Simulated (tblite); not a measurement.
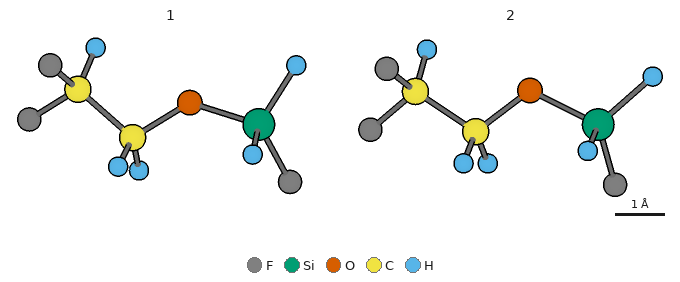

Two geometries of C2H5F3OSi, drawn at one scale. One is the start of a relaxation, the other its converged end. A ball-and-stick model, seen at a tilt.

The calculation used GFN2-xTB geometry optimisation, gas phase (tblite). 

> Which of the two is the end point?

Structure 1 is the relaxed one. The atom that moves furthest after the best rigid fit is an H atom (0.43 Å). By element the largest moves are H 0.43 Å, F 0.34 Å, O 0.26 Å, C 0.14 Å, Si 0.05 Å. Some distances before and after: H–Si 1.495 → 1.452 Å, H–Si 1.484 → 1.442 Å, C–O 1.427 → 1.391 Å, O–Si 1.646 → 1.616 Å. Among the angles between lasting bonds that change: Si–O–C 118.7° → 131.4°, H–Si–H 110.5° → 121.2°, O–Si–H 110.7° → 100.3°. Over 52 geometry steps the energy falls by 17.8 kJ/mol.

The GFN2-xTB geometry optimisation behind this (12 atoms in its input) took 0.44 s (wall time) on one thread of Arm Neoverse N1, with a peak memory of 0.18 GiB. The host was shared, so the time is rough.
